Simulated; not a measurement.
# Rb on Al(110): change of the work function, part 2 of 5

Aim: the work function of Al(110) at several coverages of Rb (longbridge site), and the dipole that each adsorbate carries.

Plane-wave DFT, RPBE, built-in PAW (the session's first sound run).

So far, work function, upper face (eV): step 2 (the clean slab) 3.92.

### Step 3. The covered slab, k-mesh 3×4×1, coverage 0.111 ML

System of this step: Rb/Al(110). The cell holds 46 atoms: 45 Al and 1 Rb. Cell: a = 12.150 Å, b = 8.591 Å, c = 26.636 Å, α = 90.0°, β = 90.0°, γ = 90.0°. Vacuum lies along c.

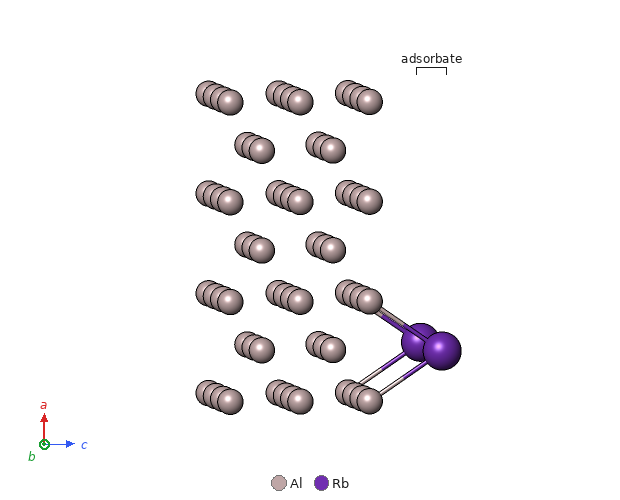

The cell of this step (aluminium light grey, rubidium purple). Bonds to atoms that aren't drawn are left out. Some periodic images of atoms are drawn too.

The clean slab as it ended is repeated in the plane and the adsorbate is set on one face; the cell's size fixes the coverage, and the k-mesh shrinks with it to keep the sampling density about even. Adsorbate and upper layers relax, since the dipole depends on the height.

Input file input.yaml:

```yaml
crystal:
  lattice:
    - [12.15, 0.0, 0.0]
    - [0.0, 8.5913473914, 0.0]
    - [0.0, 0.0, 26.6358321113]
  atoms:
    - { symbol: Al, position: [0.0, 0.0, 0.3378907016] }
    - { symbol: Al, position: [0.1666666667, 0.1666666667, 0.391648783] }
    - { symbol: Al, position: [0.0, 0.0, 0.4450937815] }
    - { symbol: Al, position: [0.1666666667, 0.1666666667, 0.5005660557] }
    - { symbol: Al, position: [0.0, 0.0, 0.5512490321] }
    - { symbol: Al, position: [0.0, 0.3333333333, 0.3378907016] }
    - { symbol: Al, position: [0.1666666667, 0.5, 0.391648783] }
    - { symbol: Al, position: [0.0, 0.3333333333, 0.4450937815] }
    - { symbol: Al, position: [0.1666666667, 0.5, 0.5005660557] }
    - { symbol: Al, position: [0.0, 0.3333333333, 0.5512490321] }
    - { symbol: Al, position: [0.0, 0.6666666667, 0.3378907016] }
    - { symbol: Al, position: [0.1666666667, 0.8333333333, 0.391648783] }
    - { symbol: Al, position: [0.0, 0.6666666667, 0.4450937815] }
    - { symbol: Al, position: [0.1666666667, 0.8333333333, 0.5005660557] }
    - { symbol: Al, position: [0.0, 0.6666666667, 0.5512490321] }
    - { symbol: Al, position: [0.3333333333, 0.0, 0.3378907016] }
    - { symbol: Al, position: [0.5, 0.1666666667, 0.391648783] }
    - { symbol: Al, position: [0.3333333333, 0.0, 0.4450937815] }
    - { symbol: Al, position: [0.5, 0.1666666667, 0.5005660557] }
    - { symbol: Al, position: [0.3333333333, 0.0, 0.5512490321] }
    - { symbol: Al, position: [0.3333333333, 0.3333333333, 0.3378907016] }
    - { symbol: Al, position: [0.5, 0.5, 0.391648783] }
    - { symbol: Al, position: [0.3333333333, 0.3333333333, 0.4450937815] }
    - { symbol: Al, position: [0.5, 0.5, 0.5005660557] }
    - { symbol: Al, position: [0.3333333333, 0.3333333333, 0.5512490321] }
    - { symbol: Al, position: [0.3333333333, 0.6666666667, 0.3378907016] }
    - { symbol: Al, position: [0.5, 0.8333333333, 0.391648783] }
    - { symbol: Al, position: [0.3333333333, 0.6666666667, 0.4450937815] }
    - { symbol: Al, position: [0.5, 0.8333333333, 0.5005660557] }
    - { symbol: Al, position: [0.3333333333, 0.6666666667, 0.5512490321] }
    - { symbol: Al, position: [0.6666666667, 0.0, 0.3378907016] }
    - { symbol: Al, position: [0.8333333333, 0.1666666667, 0.391648783] }
    - { symbol: Al, position: [0.6666666667, 0.0, 0.4450937815] }
    - { symbol: Al, position: [0.8333333333, 0.1666666667, 0.5005660557] }
    - { symbol: Al, position: [0.6666666667, 0.0, 0.5512490321] }
    - { symbol: Al, position: [0.6666666667, 0.3333333333, 0.3378907016] }
    - { symbol: Al, position: [0.8333333333, 0.5, 0.391648783] }
    - { symbol: Al, position: [0.6666666667, 0.3333333333, 0.4450937815] }
    - { symbol: Al, position: [0.8333333333, 0.5, 0.5005660557] }
    - { symbol: Al, position: [0.6666666667, 0.3333333333, 0.5512490321] }
    - { symbol: Al, position: [0.6666666667, 0.6666666667, 0.3378907016] }
    - { symbol: Al, position: [0.8333333333, 0.8333333333, 0.391648783] }
    - { symbol: Al, position: [0.6666666667, 0.6666666667, 0.4450937815] }
    - { symbol: Al, position: [0.8333333333, 0.8333333333, 0.5005660557] }
    - { symbol: Al, position: [0.6666666667, 0.6666666667, 0.5512490321] }
    - { symbol: Rb, position: [0.1666666667, 0.0, 0.6621092984] }
kpoints:
  mp_grid: { grid: [3, 4, 1] }
hamiltonian:
  xc: rpbe
scf:
  occupations: { method: fermi_dirac, width: 0.1 }
  convergence: { dr2_threshold: 1.0e-08 }
efield:
  axis: 3
  dipole_correction: true
  ramp_position: 0.97
  ramp_width: 0.06
relax:
  f_tol: 0.02
  max_steps: 60
  constraints:
    - { sites: [0, 1, 5, 6, 10, 11, 15, 16, 20, 21, 25, 26, 30, 31, 35, 36, 40, 41] }
output:
  bader: true
  write_potential: true
  write_density: true
  volumetric_format: npy
```

Launch:

```sh
$ dft run input.yaml --threads 4 --pin off --max-ram 6144MiB --backend cpu --events-out ev --progress --plain --runs-dir out
```

Numbers of over 12 decimals in the logs are rounded to 6 here.

Output:

```text
[...]
Crystal: 46 atoms, lattice volume = 2780.378 Å³
Basis set: ecut = 420 eV, 54337 PW (Γ), exchange–correlation on 180×120×360 points (8 copies of the dense FFT grid, shifted against one another)
Bands: 118, of which v1, the nominal top of the filled ones, is band 72 counted from 1 (71 counted from 0)
Symmetry: 4 space group operations
[...]
k-points: 6 of 12
[...]
SCF iter   1: F=—  HF=-27583.593265 eV  |F-HF|=—  |Δ(HF+E_count)|=         —  Δρ=1.55e-3  dr2=4.20e-1  ethr=1.77e-3  p=1.069 e·Å  D=6.96e-2 V/Å  ΔV_dip=-1.85 eV  dr2_dipole=3.63e-2  V_vac-E_F(+/−)=2.01/3.87 eV  ⟨swp⟩=19.7  Hψ=6465  notcnv=0  defer=6
[...]
SCF iter   8: F=-27583.563326 eV  HF=-27583.563326 eV  |F-HF|=2.13e-8  |Δ(HF+E_count)|=   1.45e-7  Δρ=2.83e-7  dr2=6.81e-9  ethr=6.94e-12  p=1.021 e·Å  D=6.64e-2 V/Å  ΔV_dip=-1.77 eV  dr2_dipole=3.11e-10  V_vac-E_F(+/−)=2.12/3.89 eV  ⟨swp⟩=9.8  Hψ=5728  notcnv=0
SCF 1 converged in 8 iterations: F = -27583.563326 eV  dr2 = 6.81e-9
[...]
relax step   1: F+E_penalty+E_count = -27583.56332620 eV  Δ(F+E_penalty+E_count) = +0.000e0 eV  max|allowed force component| = 1.366e-1 eV/Å  Δτ_max = 0.0000 Å  (8 SCF iters, accepted)
[...]
SCF iter   8: F=-27583.602589 eV  HF=-27583.602589 eV  |F-HF|=8.55e-9  |Δ(HF+E_count)|=   1.10e-7  Δρ=3.93e-7  dr2=9.52e-9  ethr=6.94e-12  p=1.001 e·Å  D=6.52e-2 V/Å  ΔV_dip=-1.74 eV  dr2_dipole=1.17e-9  V_vac-E_F(+/−)=2.16/3.90 eV  ⟨swp⟩=11.3  Hψ=5285  notcnv=0
SCF 2 converged in 8 iterations: F = -27583.602589 eV  dr2 = 9.52e-9
relax step   2: F+E_penalty+E_count = -27583.60258936 eV  Δ(F+E_penalty+E_count) = -3.926e-2 eV  max|allowed force component| = 1.400e-1 eV/Å  Δτ_max = 0.1321 Å  (8 SCF iters, accepted)
SCF iter   1: F=—  HF=-27583.613682 eV  |F-HF|=—  |Δ(HF+E_count)|=         —  Δρ=2.56e-4  dr2=1.03e-2  ethr=1.28e-4  p=1.001 e·Å  D=6.52e-2 V/Å  ΔV_dip=-1.74 eV  dr2_dipole=1.97e-3  V_vac-E_F(+/−)=2.16/3.89 eV  ⟨swp⟩=5.3  Hψ=1772  notcnv=0  defer=9
[...]
SCF iter   7: F=-27583.614727 eV  HF=-27583.614727 eV  |F-HF|=2.01e-8  |Δ(HF+E_count)|=   1.40e-7  Δρ=3.84e-7  dr2=9.51e-9  ethr=6.94e-12  p=0.968 e·Å  D=6.30e-2 V/Å  ΔV_dip=-1.68 eV  dr2_dipole=6.74e-11  V_vac-E_F(+/−)=2.22/3.89 eV  ⟨swp⟩=11.2  Hψ=5223  notcnv=0
SCF 3 converged in 7 iterations: F = -27583.614727 eV  dr2 = 9.51e-9
relax step   3: F+E_penalty+E_count = -27583.61472699 eV  Δ(F+E_penalty+E_count) = -1.214e-2 eV  max|allowed force component| = 6.691e-2 eV/Å  Δτ_max = 0.0714 Å  (7 SCF iters, accepted)
[...]
relax step   4: F+E_penalty+E_count = -27583.61786251 eV  Δ(F+E_penalty+E_count) = -3.136e-3 eV  max|allowed force component| = 3.116e-2 eV/Å  Δτ_max = 0.0443 Å  (7 SCF iters, accepted)
SCF iter   1: F=—  HF=-27583.616894 eV  |F-HF|=—  |Δ(HF+E_count)|=         —  Δρ=8.23e-5  dr2=4.14e-4  ethr=8.76e-6  p=0.948 e·Å  D=6.17e-2 V/Å  ΔV_dip=-1.64 eV  dr2_dipole=1.15e-4  V_vac-E_F(+/−)=2.25/3.89 eV  ⟨swp⟩=3.0  Hψ=1592  notcnv=0  defer=13
[...]
SCF iter   6: F=-27583.618236 eV  HF=-27583.618236 eV  |F-HF|=7.39e-9  |Δ(HF+E_count)|=   3.96e-8  Δρ=2.71e-7  dr2=7.35e-9  ethr=6.94e-12  p=0.935 e·Å  D=6.08e-2 V/Å  ΔV_dip=-1.62 eV  dr2_dipole=5.83e-10  V_vac-E_F(+/−)=2.27/3.89 eV  ⟨swp⟩=9.3  Hψ=5457  notcnv=0
SCF 5 converged in 6 iterations: F = -27583.618236 eV  dr2 = 7.35e-9
relax step   5: F+E_penalty+E_count = -27583.61823611 eV  Δ(F+E_penalty+E_count) = -3.736e-4 eV  max|allowed force component| = 1.062e-2 eV/Å  Δτ_max = 0.0326 Å  (6 SCF iters, accepted)
NSCF: frozen V_eff on 6 k-points
[...]
SCF converged after 6 iterations
Free energy (F): -27583.618236 eV
[...]
Internal energy: -27582.963194 eV  (E = F + TS)
E sigma→0 (E₀):  -27583.290715 eV
Entropy (-TS):   -0.655042 eV (-14.240 meV/atom)
Fermi energy:    0.063476 eV
Dipole field:    D = 0.060844 V/Å  (p = 0.934888 e·Å, saw-weighted, corrected)
Work function:   Φ+ = 2.2729 eV   Φ− = 3.8935 eV
[...]
--- Forces (eV/Å), atoms counted from 1 ---
  atom   1  Al    -0.00194474     0.00000000     0.13205766
  atom   2  Al     0.00000000     0.01466304    -0.15363109
  atom   3  Al    -0.00011302     0.00000000    -0.00157115
  atom   4  Al     0.00000000    -0.00046469     0.00267017
  atom   5  Al    -0.00615700     0.00000000    -0.00582939
  atom   6  Al    -0.00267220     0.00077364     0.17237157
  atom   7  Al     0.00000000     0.00000000    -0.15553901
  atom   8  Al     0.00000745    -0.00005123    -0.00136046
  atom   9  Al     0.00000000     0.00000000     0.00056371
  atom  10  Al    -0.00055575    -0.00008151     0.00099064
  atom  11  Al    -0.00267220    -0.00077364     0.17237157
  atom  12  Al     0.00000000    -0.01466304    -0.15363109
  atom  13  Al     0.00000745     0.00005123    -0.00136046
  atom  14  Al     0.00000000     0.00046469     0.00267017
  atom  15  Al    -0.00055575     0.00008151     0.00099064
  atom  16  Al     0.00194474     0.00000000     0.13205766
  atom  17  Al    -0.01870589     0.01597580    -0.17843956
  atom  18  Al     0.00011302     0.00000000    -0.00157115
  atom  19  Al     0.00103105     0.00049894     0.00084430
  atom  20  Al     0.00615700     0.00000000    -0.00582939
  atom  21  Al     0.00267220     0.00077364     0.17237157
  atom  22  Al    -0.03935889     0.00000000    -0.15992241
  atom  23  Al    -0.00000745    -0.00005123    -0.00136046
  atom  24  Al     0.00077140     0.00000000     0.00076918
  atom  25  Al     0.00055575    -0.00008151     0.00099064
  atom  26  Al     0.00267220    -0.00077364     0.17237157
  atom  27  Al    -0.01870589    -0.01597580    -0.17843956
  atom  28  Al    -0.00000745     0.00005123    -0.00136046
  atom  29  Al     0.00103105    -0.00049894     0.00084430
  atom  30  Al     0.00055575     0.00008151     0.00099064
  atom  31  Al     0.00000000     0.00000000     0.18313431
  atom  32  Al     0.01870589     0.01597580    -0.17843956
  atom  33  Al     0.00000000     0.00000000    -0.00133248
  atom  34  Al    -0.00103105     0.00049894     0.00084430
  atom  35  Al     0.00000000     0.00000000     0.00113657
  atom  36  Al     0.00000000    -0.00112851     0.17699683
  atom  37  Al     0.03935889     0.00000000    -0.15992241
  atom  38  Al     0.00000000    -0.00046351    -0.00054569
  atom  39  Al    -0.00077140     0.00000000     0.00076918
  atom  40  Al     0.00000000     0.00037062     0.00090875
  atom  41  Al     0.00000000     0.00112851     0.17699683
  atom  42  Al     0.01870589    -0.01597580    -0.17843956
  atom  43  Al     0.00000000     0.00046351    -0.00054569
  atom  44  Al    -0.00103105    -0.00049894     0.00084430
  atom  45  Al     0.00000000    -0.00037062     0.00090875
  atom  46  Rb     0.00000000     0.00000000     0.01061542
  max |Σ_I F_I| component: 1.02e-5 eV/Å
--- Band table (eV; the first three rows and the last of 6) ---
  k-point 0: bands = [... 68 lower, -0.4194, -0.4140, -0.4004, -0.3986, 0.0789, 0.1051, 0.1056, 0.1123, ... 42 higher]
  k-point 1: bands = [... 68 lower, -0.2564, 0.1639, 0.1700, 0.2146, 0.2527, 0.3971, 0.3984, 0.4255, ... 42 higher]
  k-point 2: bands = [... 68 lower, -0.3832, -0.3277, -0.3261, -0.3117, -0.1428, -0.1289, 0.5447, 0.6854, ... 42 higher]
  k-point 5: bands = [... 68 lower, -0.3764, 0.1668, 0.4117, 0.4906, 0.5332, 0.5456, 0.6043, 0.6245, ... 42 higher]
--- Relaxed structure (5 steps of the walk, 5 accepted, 0 SCFs on fresh bases) ---
  F+E_penalty+E_count = -27583.61823611 eV   max|allowed force component| = 1.062e-2 eV/Å
  atoms:
    - { symbol: Al, position: [1.666665959832375e-11, 0.0, 0.3378907016] }
    - { symbol: Al, position: [0.166667, 0.1666666667, 0.391648783] }
    - { symbol: Al, position: [7.300512217097932e-5, 0.0, 0.443782] }
    - { symbol: Al, position: [0.166667, 0.165861, 0.499657] }
    - { symbol: Al, position: [-0.00645677, 0.0, 0.547408] }
    - { symbol: Al, position: [1.666665959832375e-11, 0.3333333333, 0.3378907016] }
    - { symbol: Al, position: [0.166667, 0.5, 0.391648783] }
    - { symbol: Al, position: [0.00038229, 0.333592, 0.444677] }
    - { symbol: Al, position: [0.166667, 0.5, 0.499509] }
    - { symbol: Al, position: [0.000695668, 0.333305, 0.550443] }
    - { symbol: Al, position: [1.666665959832375e-11, 0.6666666667, 0.3378907016] }
    - { symbol: Al, position: [0.166667, 0.8333333333, 0.391648783] }
    - { symbol: Al, position: [0.00038229, 0.666408, 0.444677] }
    - { symbol: Al, position: [0.166667, 0.834139, 0.499657] }
    - { symbol: Al, position: [0.000695668, 0.666695, 0.550443] }
    - { symbol: Al, position: [0.333333, 0.0, 0.3378907016] }
    - { symbol: Al, position: [0.500000, 0.1666666667, 0.391648783] }
    - { symbol: Al, position: [0.333260, 0.0, 0.443782] }
    - { symbol: Al, position: [0.500952, 0.168667, 0.498700] }
    - { symbol: Al, position: [0.339790, 0.0, 0.547408] }
    - { symbol: Al, position: [0.333333, 0.3333333333, 0.3378907016] }
    - { symbol: Al, position: [0.500000, 0.5, 0.391648783] }
    - { symbol: Al, position: [0.332951, 0.333592, 0.444677] }
    - { symbol: Al, position: [0.499134, 0.5, 0.499668] }
    - { symbol: Al, position: [0.332638, 0.333305, 0.550443] }
    - { symbol: Al, position: [0.333333, 0.6666666667, 0.3378907016] }
    - { symbol: Al, position: [0.500000, 0.8333333333, 0.391648783] }
    - { symbol: Al, position: [0.332951, 0.666408, 0.444677] }
    - { symbol: Al, position: [0.500952, 0.831333, 0.498700] }
    - { symbol: Al, position: [0.332638, 0.666695, 0.550443] }
    - { symbol: Al, position: [0.666667, 0.0, 0.3378907016] }
    - { symbol: Al, position: [0.833333, 0.1666666667, 0.391648783] }
    - { symbol: Al, position: [0.666667, 0.0, 0.444324] }
    - { symbol: Al, position: [0.832381, 0.168667, 0.498700] }
    - { symbol: Al, position: [0.666667, 0.0, 0.549286] }
    - { symbol: Al, position: [0.666667, 0.3333333333, 0.3378907016] }
    - { symbol: Al, position: [0.833333, 0.5, 0.391648783] }
    - { symbol: Al, position: [0.666667, 0.334526, 0.444320] }
    - { symbol: Al, position: [0.834199, 0.5, 0.499668] }
    - { symbol: Al, position: [0.666667, 0.333708, 0.549598] }
    - { symbol: Al, position: [0.666667, 0.6666666667, 0.3378907016] }
    - { symbol: Al, position: [0.833333, 0.8333333333, 0.391648783] }
    - { symbol: Al, position: [0.666667, 0.665474, 0.444320] }
    - { symbol: Al, position: [0.832381, 0.831333, 0.498700] }
    - { symbol: Al, position: [0.666667, 0.666292, 0.549598] }
    - { symbol: Rb, position: [0.166667, 0.0, 0.651585] }
--- Bader charges: 46 sites ---
  site symbol  charge [e]  shift [e]
     0     Al      0.0584     0.0002
     1     Al     -0.0272     0.0000
     2     Al     -0.0620     0.0005
     3     Al     -0.0046     0.0000
     4     Al     -0.1631     0.0004
     5     Al      0.0559     0.0001
     6     Al     -0.0299     0.0000
     7     Al     -0.0609     0.0002
     8     Al      0.0043     0.0000
     9     Al     -0.0445     0.0001
    10     Al      0.0559     0.0001
    11     Al     -0.0272     0.0000
    12     Al     -0.0609     0.0002
    13     Al     -0.0046     0.0000
    14     Al     -0.0445     0.0001
    15     Al      0.0584     0.0002
    16     Al     -0.0292     0.0000
    17     Al     -0.0620     0.0005
    18     Al      0.0115     0.0000
    19     Al     -0.1631     0.0004
    20     Al      0.0559     0.0001
    21     Al     -0.0309     0.0000
    22     Al     -0.0609     0.0002
    23     Al      0.0062     0.0000
    24     Al     -0.0445     0.0001
    25     Al      0.0559     0.0001
    26     Al     -0.0292     0.0000
    27     Al     -0.0609     0.0002
    28     Al      0.0116     0.0000
    29     Al     -0.0445     0.0001
    30     Al      0.0621     0.0001
    31     Al     -0.0292     0.0000
    32     Al     -0.0715     0.0003
    33     Al      0.0115     0.0000
    34     Al     -0.0006     0.0002
    35     Al      0.0600     0.0001
    36     Al     -0.0309     0.0000
    37     Al     -0.0669     0.0003
    38     Al      0.0062     0.0000
    39     Al      0.0001     0.0002
    40     Al      0.0600     0.0001
    41     Al     -0.0292     0.0000
    42     Al     -0.0669     0.0003
    43     Al      0.0116     0.0000
    44     Al      0.0001     0.0002
    45     Rb      0.7645     0.0000
  estimated error of the sums over rays = 4.8e-4 e
```

Run time: 14 min. Hardware: 4 threads of Arm Neoverse N1, shared host; peak memory 5 GiB; 49 min of CPU time.

Step by step:

```
step  energy less that of the first step (eV)  largest force component (eV/Å)
   1                                   0.0000                          0.1366
   2                                  -0.0393                          0.1400
   3                                  -0.0514                          0.0669
   4                                  -0.0545                          0.0312
   5                                  -0.0549                          0.0106
```

The run keeps the 4 symmetry operations that it works with, so distortions that break them were not tested.

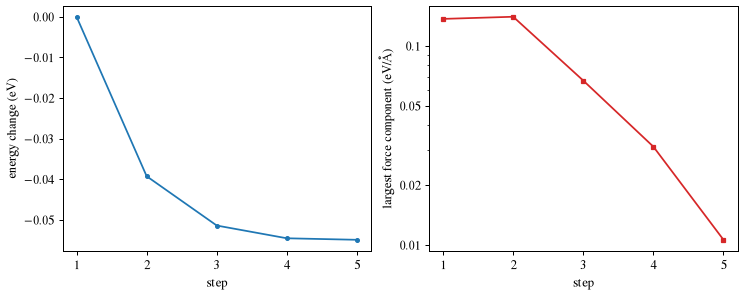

Energy and largest force along the relaxation.

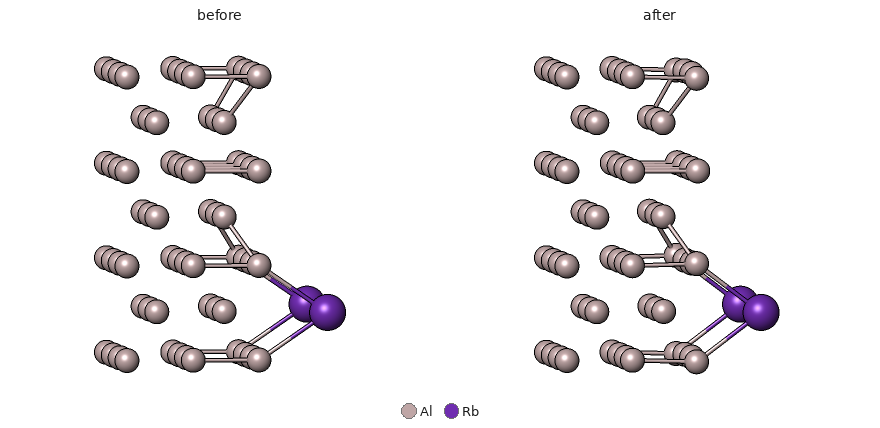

Before and after, at one scale.

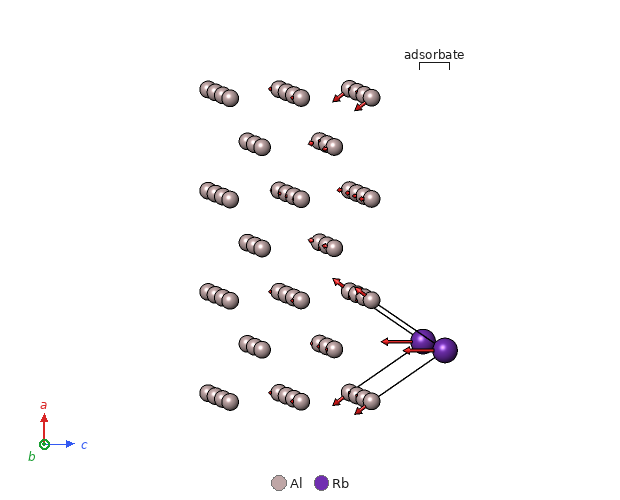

Displacements in the relaxation, exaggerated; the longest in the cell stands for 0.28 Å. Bonds to atoms that aren't drawn are left out. Some periodic images of atoms are drawn too.

The atoms that moved most (Å):

```
atom      dx      dy      dz  length
Rb46   0.000   0.000  -0.280   0.280
 Al5  -0.078   0.000  -0.102   0.129
Al20   0.078   0.000  -0.102   0.129
Al44  -0.012  -0.017  -0.050   0.054
Al34  -0.012   0.017  -0.050   0.054
Al29   0.012  -0.017  -0.050   0.054
Al19   0.012   0.017  -0.050   0.054
Al35   0.000   0.000  -0.052   0.052
```

This step gave:

* energy at zero smearing: -27583.2907 eV
* work function, upper face: 2.273 eV
* work function, lower face: 3.894 eV
* dipole along the normal: 0.9349 e·Å
* step between the vacuum levels: -1.621 eV

Running mean over 1.432 Å of the planar mean; the ramp of the sawtooth is left out. Table of electron's electrostatic potential energy less the Fermi level by z:

```
z (Å)  electron's electrostatic potential energy less the Fermi level (eV)
    4                                                                 3.89
    5                                                                 3.89
    6                                                                 3.86
    7                                                                 3.49
    8                                                                0.607
    9                                                                -3.64
   10                                                                -4.66
   11                                                                -4.80
   12                                                                -4.66
   13                                                                -4.70
   14                                                                -4.92
   15                                                                -2.42
   16                                                                 1.68
   17                                                                 1.49
   18                                                                 1.51
   19                                                                 2.22
   20                                                                 2.27
   21                                                                 2.27
   22                                                                 2.27
   23                                                                 2.27
```

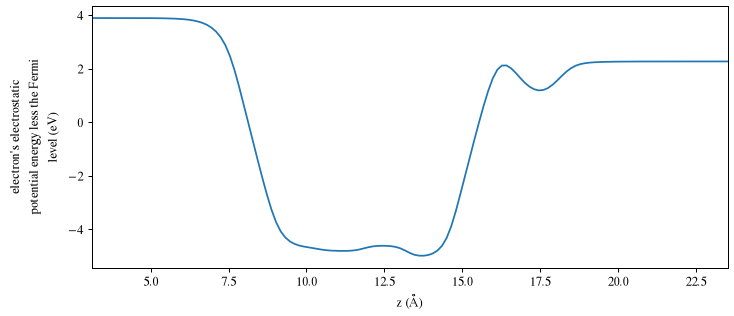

Electron's electrostatic potential energy less the Fermi level against z.

The relaxation took 5 steps and lowered the energy by 0.055 eV; the largest force on the free atoms ends at 0.011 eV/Å.

The covered face has 2.27 eV, -1.64 eV against the clean one; the bare back face has moved by -0.02 eV, a measure of how thin the slab is.

(Part 2 of 5 ends here.)

[Logs are printed without paths, hosts, clocks, repeated set-up lines and the standing remarks that a program may print on its own settings, such as how far it seeks lower states.]

[Hosts, paths, dates, database ids (printed as entryN), source tags and the programs' standing remarks are cut or masked in the printed files.]

[Maps of the electrostatic potential energy from the program leave out the sawtooth potential of an applied field or a dipole correction, so their vacuum need not be flat; planar profiles and work functions include it.]
